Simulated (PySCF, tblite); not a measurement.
# C7H15PSi: geometry, infrared bands and NMR shifts

Aim: predict the infrared bands and NMR shifts of C7H15PSi (`C=C[SiH]1CCP(C)CC1`).

Computed with tblite 0.8.0 and PySCF 2.14.0, with density-fitted response routines of our own, on a single molecule in the gas phase. Atoms count from 0, in the outputs and in this text.

### Step 1. Starting geometry

24 atoms, charge 0, multiplicity 1; geometry from: force field or distance geometry start.

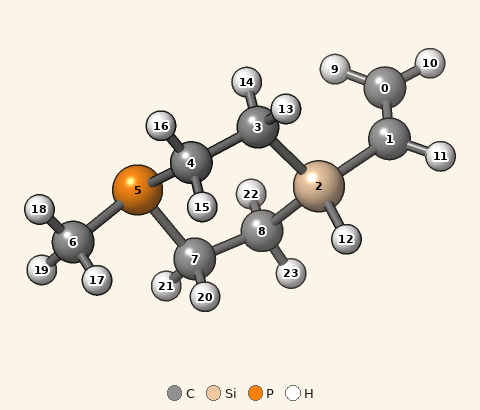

The starting geometry (carbon grey, silicon light orange, phosphorus orange, hydrogen white), atoms numbered.

### Step 2. Geometry optimisation with GFN2-xTB

Job settings and geometry (Å):

```
{"job": {"kind": "relax", "xc": "GFN2-xTB", "basis": "xTB"}, "charge": 0, "multiplicity": 1}
C      3.716400    -0.102200    -0.733300
C      3.092100    -0.433100     0.400400
Si     1.297600    -0.381700     0.735300
C      0.572100     1.374300     0.506900
C     -0.960000     1.410600     0.523700
P     -1.696700     0.473400    -0.915700
C     -3.457200     0.471100    -0.417400
C     -1.204500    -1.245400    -0.402400
C      0.309400    -1.474300    -0.467200
H      3.161100     0.253500    -1.600900
H      4.785500    -0.172400    -0.823500
H      3.682500    -0.788600     1.254400
H      1.017800    -0.832700     2.129600
H      0.955800     1.992600     1.328300
H      0.957300     1.797500    -0.417800
H     -1.356400     1.020300     1.473000
H     -1.284800     2.458600     0.441800
H     -3.589900     0.117800     0.616300
H     -3.878200     1.478300    -0.485700
H     -4.030100    -0.189000    -1.062900
H     -1.591500    -1.454200     0.605400
H     -1.703800    -1.949400    -1.088000
H      0.675800    -1.279500    -1.473500
H      0.518300    -2.525700    -0.234000
```

Command:

```sh
> OMP_NUM_THREADS=1 python probes_run.py task.json out
```

One launch serves the whole session: the jobs run in the order shown.

Standard output:

```text
step      E/eV     max force
  0    -729.93155    1.861
  1    -729.99874    0.873
  2    -730.01291    0.560
  3    -730.02312    0.332
  4    -730.03368    0.202
  5    -730.03790    0.219
  6    -730.04298    0.151
  7    -730.04591    0.136
  8    -730.04859    0.130
  9    -730.05048    0.099
 10    -730.05179    0.057
 11    -730.05263    0.062
 12    -730.05339    0.077
 13    -730.05423    0.071
 14    -730.05504    0.055
 15    -730.05565    0.051
 16    -730.05610    0.048
 17    -730.05654    0.058
 18    -730.05700    0.048
 19    -730.05733    0.037
 20    -730.05752    0.023
 21    -730.05764    0.028
 22    -730.05776    0.029
 23    -730.05789    0.032
 24    -730.05799    0.023
 25    -730.05807    0.020
 26    -730.05812    0.016
 27    -730.05817    0.021
 28    -730.05821    0.020
 29    -730.05824    0.014
 30    -730.05827    0.012
 31    -730.05829    0.011
 32    -730.05831    0.012
 33    -730.05832    0.010
```

Relaxation path: (not every step is listed)

| step | energy from step 0 (eV) | largest force (eV/Å) |
| --- | --- | --- |
| 0 | 0.0000 | 1.8611 |
| 1 | -0.0672 | 0.8730 |
| 2 | -0.0814 | 0.5595 |
| 3 | -0.0916 | 0.3323 |
| 4 | -0.1021 | 0.2021 |
| 5 | -0.1064 | 0.2193 |
| 6 | -0.1114 | 0.1509 |
| 7 | -0.1144 | 0.1360 |
| 8 | -0.1170 | 0.1303 |
| 10 | -0.1202 | 0.0574 |
| 12 | -0.1218 | 0.0771 |
| 14 | -0.1235 | 0.0547 |
| 16 | -0.1245 | 0.0483 |
| 18 | -0.1255 | 0.0484 |
| 20 | -0.1260 | 0.0227 |
| 22 | -0.1262 | 0.0291 |
| 24 | -0.1264 | 0.0234 |
| 26 | -0.1266 | 0.0158 |
| 28 | -0.1267 | 0.0205 |
| 29 | -0.1267 | 0.0136 |
| 30 | -0.1267 | 0.0115 |
| 31 | -0.1267 | 0.0112 |
| 32 | -0.1268 | 0.0116 |
| 33 | -0.1268 | 0.0099 |

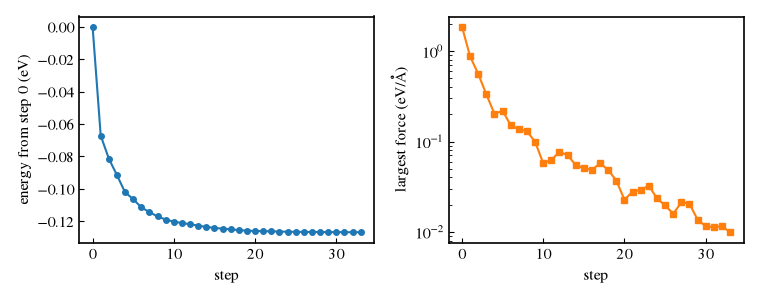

Energy and largest force along the relaxation.

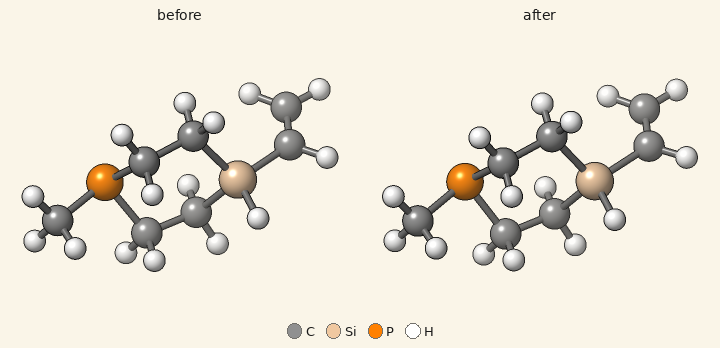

The geometry before (left) and after (right).

Distances of close pairs at the start and the end, largest changes first:

| bond | before (Å) | after (Å) | change (Å) |
| --- | --- | --- | --- |
| C1–Si2 | 1.826 | 1.884 | +0.057 |
| P5–C6 | 1.830 | 1.852 | +0.022 |
| C1–H11 | 1.097 | 1.081 | -0.016 |
| Si2–H12 | 1.492 | 1.478 | -0.014 |
| C0–C1 | 1.336 | 1.323 | -0.013 |
| C0–H9 | 1.090 | 1.078 | -0.012 |
| C6–H17 | 1.100 | 1.089 | -0.011 |
| C4–P5 | 1.869 | 1.860 | -0.009 |

The next job starts from the end point, and lists it.

### Step 3. Infrared spectrum with GFN2-xTB

Job settings and geometry (Å):

```
{"job": {"kind": "ir", "xc": "GFN2-xTB", "basis": "xTB"}, "charge": 0, "multiplicity": 1}
C      3.689829    -0.105242    -0.712372
C      3.100470    -0.442227     0.423230
Si     1.244394    -0.373293     0.737045
C      0.572635     1.396430     0.524529
C     -0.951906     1.405419     0.525745
P     -1.638010     0.478799    -0.933767
C     -3.413528     0.463876    -0.407505
C     -1.203295    -1.247292    -0.394181
C      0.298540    -1.495670    -0.477095
H      3.126696     0.243884    -1.562792
H      4.759104    -0.160272    -0.851044
H      3.719504    -0.785366     1.240895
H      0.966341    -0.824256     2.116753
H      0.940424     2.047338     1.320710
H      0.929121     1.822254    -0.415516
H     -1.339092     0.966505     1.450800
H     -1.329582     2.431411     0.455372
H     -3.520190     0.116039     0.619389
H     -3.817980     1.470958    -0.493140
H     -3.975570    -0.189829    -1.072331
H     -1.565085    -1.411893     0.625774
H     -1.742541    -1.931719    -1.058297
H      0.633340    -1.308027    -1.499237
H      0.504646    -2.548065    -0.270184
```

Standard output:

```text
mode    cm-1     km/mol
  1     -27.0      0.02
  2      46.2      0.68
  3     122.4      0.09
  4     135.9      2.18
  5     164.2      0.03
  6     184.1      3.55
  7     205.6      0.05
  8     209.3      2.60
  9     215.7      0.47
 10     315.0      1.38
 11     340.3      0.37
 12     344.1      7.75
 13     425.4     12.13
 14     480.0     10.26
 15     611.0     41.71
 16     619.9     18.87
 17     643.4     67.07
 18     681.6     45.30
 19     689.3     25.35
 20     710.1     58.80
 21     732.5     47.95
 22     762.5    143.89
 23     787.6     66.66
 24     794.5    105.28
 25     831.7      7.97
 26     859.6     24.39
 27     872.4     15.04
 28     915.0     10.92
 29     919.6     14.39
 30    1012.0      5.63
 31    1031.2     15.57
 32    1060.2     23.32
 33    1061.2      3.46
 34    1062.0      1.90
 35    1085.0     30.20
 36    1138.8      1.40
 37    1149.8      7.49
 38    1259.3      1.21
 39    1267.2      4.90
 40    1282.1      1.54
 41    1284.2      2.66
 42    1286.6      5.49
 43    1320.3      0.11
 44    1419.9      1.53
 45    1442.2      2.32
 46    1451.5      0.15
 47    1456.1      2.20
 48    1460.0      2.47
 49    1471.9      1.77
 50    1474.5      0.61
 51    1671.9     13.92
 52    2145.8    341.87
 53    2908.2     18.60
 54    2915.9     44.77
 55    2926.4     18.76
 56    2926.8     45.59
 57    2956.9     46.66
 58    2957.6     57.58
 59    2975.7     35.54
 60    2976.0     23.71
 61    2983.3     19.93
 62    3008.4     21.20
 63    3012.1     12.62
 64    3048.1     41.26
 65    3074.0     49.33
 66    3100.6     54.15
```

Which atoms move in the most intense modes:

| cm⁻¹ | km/mol | atoms |
| --- | --- | --- |
| 643 | 67.1 | H12 46 % |
| 710 | 58.8 | P5 16 %, C7 15 %, C4 15 %, Si2 14 % |
| 762 | 143.9 | Si2 44 %, C1 21 % |
| 788 | 66.7 | H23 13 %, H13 13 %, C8 12 %, C3 12 % |
| 794 | 105.3 | Si2 26 %, C3 13 %, C8 13 % |
| 2146 | 341.9 | H12 97 % |
| 2958 | 57.6 | H23 49 %, H13 29 % |
| 3101 | 54.1 | H9 80 % |

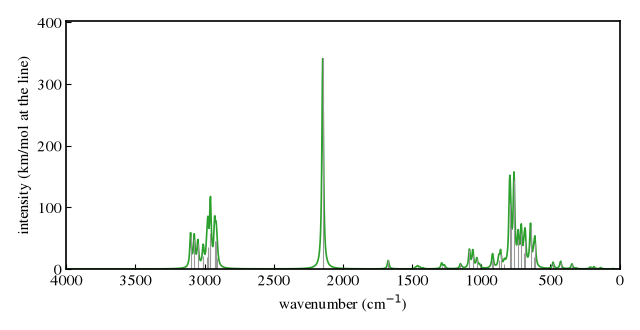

The infrared spectrum from these modes, unscaled. Lines are broadened to a width of 14 cm⁻¹ (Lorentzian).

### Step 4. NMR shieldings: PBE0/pcSseg-1

The job, as its differences from that of step 3:

```diff
@@ -1,2 +1,2 @@
-{"job": {"kind": "ir", "xc": "GFN2-xTB", "basis": "xTB"}, "charge": 0, "multiplicity": 1}
+{"job": {"kind": "nmr", "xc": "PBE0", "basis": "pcSseg-1"}, "charge": 0, "multiplicity": 1}
 C      3.689829    -0.105242    -0.712372
```

Method: GIAO PBE0/pcSseg-1 NMR shielding, non-relativistic, gas phase.

Standard output:

```text
coarse grid: 20152 points
cycle   1  E = -905.8296026220  dE =  8.036e-01  |g| = 5.401e-01  |ddm| = 4.421e+00
cycle   2  E = -905.8113501216  dE =  1.825e-02  |g| = 6.049e-01  |ddm| = 1.000e+00
cycle   3  E = -905.9062550649  dE = -9.490e-02  |g| = 5.706e-02  |ddm| = 5.678e-01
cycle   4  E = -905.9068711390  dE = -6.161e-04  |g| = 3.111e-02  |ddm| = 9.556e-02
cycle   5  E = -905.9071230273  dE = -2.519e-04  |g| = 6.088e-03  |ddm| = 3.365e-02
cycle   6  E = -905.9071312515  dE = -8.224e-06  |g| = 2.994e-03  |ddm| = 8.166e-03
final grid: 182888 points
cycle   7  E = -905.9630314530  dE = -4.944e-05  |g| = 1.227e-02  |ddm| = 4.377e-02
cycle   8  E = -905.9630009670  dE =  3.049e-05  |g| = 1.644e-02  |ddm| = 2.358e-02
cycle   9  E = -905.9630691419  dE = -6.817e-05  |g| = 1.958e-03  |ddm| = 1.438e-02
cycle  10  E = -905.9630701336  dE = -9.917e-07  |g| = 3.290e-04  |ddm| = 1.833e-03
cycle  11  E = -905.9630701568  dE = -2.321e-08  |g| = 1.290e-04  |ddm| = 3.922e-04
cycle  12  E = -905.9630701609  dE = -4.096e-09  |g| = 3.936e-05  |ddm| = 1.642e-04
cycle  13  E = -905.9630701613  dE = -3.970e-10  |g| = 7.187e-06  |ddm| = 4.774e-05
converged SCF energy = -905.9630701613

GIAO shielding tensors (ppm)
atom      isotropic    diamagn.    paramagn.     s11        s22        s33       span
  0 C       44.073     253.067    -208.994    -84.171     48.215    168.173    252.344
  1 C       44.352     262.317    -217.965    -76.303     30.510    178.850    255.152
  2 Si     378.483     882.073    -503.590    367.083    380.614    387.752     20.669
  3 C      173.928     253.443     -79.515    163.825    172.248    185.713     21.888
  4 C      153.670     253.749    -100.079    139.612    152.197    169.201     29.589
  5 P      382.270     967.563    -585.293    357.277    384.082    405.450     48.173
  6 C      169.185     253.854     -84.669    157.115    162.531    187.910     30.796
  7 C      153.623     253.753    -100.129    139.491    152.211    169.168     29.677
  8 C      173.893     253.443     -79.550    163.810    172.168    185.702     21.892
  9 H       25.665      33.239      -7.574     21.663     24.577     30.756      9.094
 10 H       25.183      26.329      -1.146     22.387     24.394     28.768      6.381
 11 H       25.133      28.901      -3.768     23.348     24.494     27.556      4.209
 12 H       27.353      31.007      -3.654     24.119     25.300     32.639      8.520
 13 H       30.412      31.330      -0.918     24.890     28.369     37.977     13.087
 14 H       30.715      33.146      -2.431     26.914     29.233     35.997      9.083
 15 H       30.545      33.851      -3.305     26.939     30.343     34.354      7.415
 16 H       29.659      32.405      -2.746     23.903     28.879     36.196     12.293
 17 H       30.959      31.596      -0.637     26.685     29.635     36.558      9.873
 18 H       30.626      29.820       0.805     26.081     27.538     38.257     12.176
 19 H       30.623      29.817       0.806     26.079     27.532     38.257     12.178
 20 H       30.545      33.852      -3.307     26.937     30.346     34.353      7.415
 21 H       29.657      32.406      -2.749     23.901     28.881     36.188     12.287
 22 H       30.716      33.152      -2.436     26.913     29.236     36.000      9.087
 23 H       30.412      31.334      -0.922     24.893     28.375     37.969     13.076
```

Run time: 2.7 min. Hardware: 1 thread, shared host.

The references, computed at this level on geometries of the same kind, shield at (ppm): 1H TMS 31.72, 13C TMS 186.9, 29Si TMS 349.2, 31P H3PO4 318.4. Their shielding less the atom's gives the shift. The references are single molecules in the gas phase. Atoms listed in one row are averaged.

| atoms | environment | σ (ppm) | δ (ppm) | δ scaled to CDCl3 |
| --- | --- | --- | --- | --- |
| C0 | terminal =CH2 carbon | 44.1 | 142.9 | 137.5 |
| C1 | alkene CH | 44.4 | 142.6 | 137.2 |
| C4, C7 | sp3 CH2 bonded to P | 153.6 | 33.3 | 30.6 |
| C6 | methyl carbon bonded to P | 169.2 | 17.7 | 15.4 |
| C3, C8 | sp3 CH2 bonded to Si | 173.9 | 13.0 | 10.8 |
| H11 | hydrogen on an alkene CH | 25.13 | 6.58 | 6.31 |
| H10 | hydrogen on a terminal =CH2 carbon | 25.18 | 6.53 | 6.27 |
| H9 | hydrogen on a terminal =CH2 carbon | 25.67 | 6.05 | 5.81 |
| H12 | hydrogen on a silicon bonded to 3 C, in a 6-membered ring | 27.35 | 4.36 | – |
| H16, H21 | hydrogen on an sp3 CH2 bonded to P | 29.66 | 2.06 | 2.05 |
| H13, H23 | hydrogen on an sp3 CH2 bonded to Si | 30.41 | 1.30 | 1.34 |
| H15, H20 | hydrogen on an sp3 CH2 bonded to P | 30.55 | 1.17 | 1.21 |
| H14, H22 | hydrogen on an sp3 CH2 bonded to Si | 30.72 | 1.00 | 1.05 |
| H17, H18, H19 | hydrogen on a methyl carbon bonded to P | 30.74 | 0.98 | 1.03 |
| Si2 | silicon bonded to 3 C, H, in a 6-membered ring | 378.5 | -29.3 | – |
| P5 | phosphorus bonded to 3 C, in a 6-membered ring | 382.3 | -63.9 | – |

The scaled column applies a straight-line fit of computed shieldings to shifts measured in CDCl3 (root-mean-square error 0.16 ppm for H, 1.9 ppm for C).

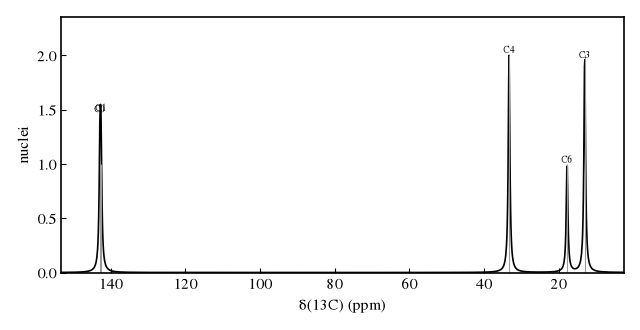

13C lines at the computed shifts, without couplings. Lines are broadened to a width of 0.52 ppm (Lorentzian).

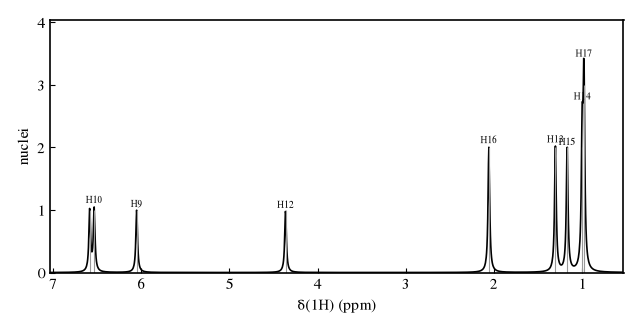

1H lines at the computed shifts, without couplings. Lines are broadened to a width of 0.02 ppm (Lorentzian).

The run also stored atomic charges by several schemes (e):

| atoms | Mulliken | IAO | Hirshfeld | ESP fit |
| --- | --- | --- | --- | --- |
| C0 | -0.16 | -0.28 | -0.08 | -0.34 |
| C1 | -0.50 | -0.42 | -0.14 | -0.36 |
| Si2 | 0.88 | 0.89 | 0.36 | 0.70 |
| C3, C8 | -0.51 | -0.54 | -0.16 | -0.50 |
| C4, C7 | -0.43 | -0.43 | -0.12 | -0.16 |
| P5 | 0.28 | 0.48 | 0.14 | -0.14 |
| C6 | -0.47 | -0.61 | -0.17 | -0.54 |

ESP fit charges:

C0 -0.34; C1 -0.36; Si2 0.70; C3 -0.49; C4 -0.18; P5 -0.14; C6 -0.54; C7 -0.14; C8 -0.50; H9 0.16; H10 0.17; H11 0.16; H12 -0.16; H13 0.12; H14 0.17; H15 0.13; H16 0.16; H17 0.13; H18 0.19; H19 0.19; H20 0.11; H21 0.15; H22 0.17; H23 0.12

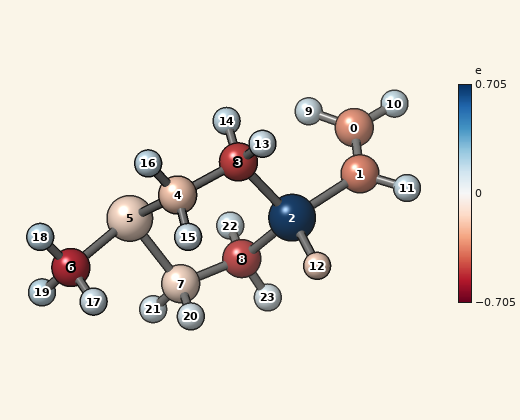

ESP fit charges, as colours on the atoms.

Mayer bond orders: C0–C1 2.00, C1–Si2 0.87, Si2–C3 0.92, C3–C4 1.03, C4–P5 0.94, P5–C6 0.98, P5–C7 0.94, C7–C8 1.03, C8–Si2 0.92.

Ring of atoms Si2, C3, C4, P5, C7, C8: NICS(0) -2.6, NICS(1) -2.3, NICS(1)zz 4.4 ppm.

### Step 5. What came out

| quantity | value |
| --- | --- |
| strongest single infrared mode (GFN2-xTB) | 2146 cm⁻¹, 342 km/mol |
| zero-point energy (GFN2-xTB) | 123.9 kcal/mol |
| 13C shifts against TMS (PBE0/pcSseg-1) | 142.9, 142.6, 33.3, 17.7, 13.0 ppm |
| 1H shifts against TMS (PBE0/pcSseg-1) | 6.58, 6.53, 6.05, 4.36, 2.06, 1.30, 1.17, 1.00, 0.98 ppm |
| 29Si shifts against TMS (PBE0/pcSseg-1) | -29.3 ppm |
| 31P shifts against H3PO4 (PBE0/pcSseg-1) | -63.9 ppm |

In words: Over 33 steps the energy fell by 0.127 eV; of the bonded pairs, C1–Si2 changed most, 1.826 to 1.884 Å. The lowest mode is imaginary (27i cm⁻¹), so the xTB geometry is not a minimum. The strongest single mode, at 2146 cm⁻¹, moves mainly H12. GFN2-xTB is a fitted tight-binding method: band positions and strengths are rough. Its intensities can rank the bands wrongly. C0 (terminal =CH2 carbon) lies farthest downfield among carbon, at 142.9 ppm; an sp2 carbon of a C=C bond. The most deshielded hydrogen is H11 (hydrogen on an alkene CH), at 6.58 ppm: olefinic region.
